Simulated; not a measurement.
# The potential across O/Nb(110)

A slab of O/Nb(110) between vacuum on both sides (PBEsol, 6 × 6 k-points in the plane). The curve is the electrostatic potential energy of an electron, averaged over planes parallel to the surface; zero is the Fermi level.

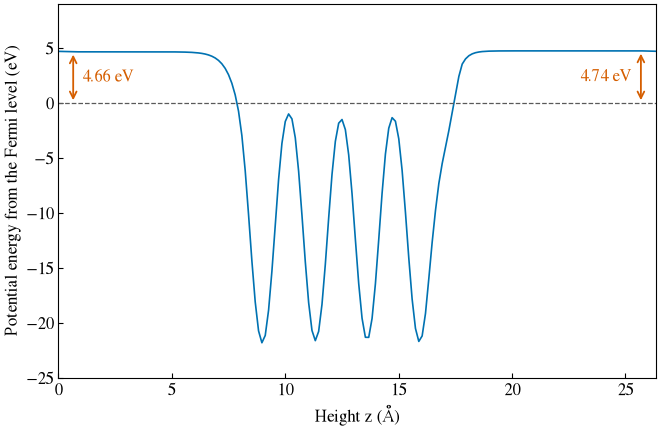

Away from the slab the potential is flat, and its height above the Fermi level is the work function: 4.74 eV on the upper face and 4.66 eV on the lower one. The difference of 0.08 eV is the step that the slab's dipole makes between its two sides. There is one O atom to 15.4 Å² of surface. O sits on the upper face alone, in hollows; whether it would rather sit elsewhere isn't told here. The lower face is bare. Near the atoms the curve depends on how their cores are smoothed; only its flat parts count here. With so few layers the work function can still change by about a tenth of an eV as the slab grows.

Unless a measurement is named, the values are calculated.

Cost of the run (relaxation of atoms and DOS, PBEsol, Nb8O, 18 atoms, k-mesh 6×6×1, cutoff 420 eV): 4.6 min of wall time on 4 threads of Arm Neoverse V2, shared host.
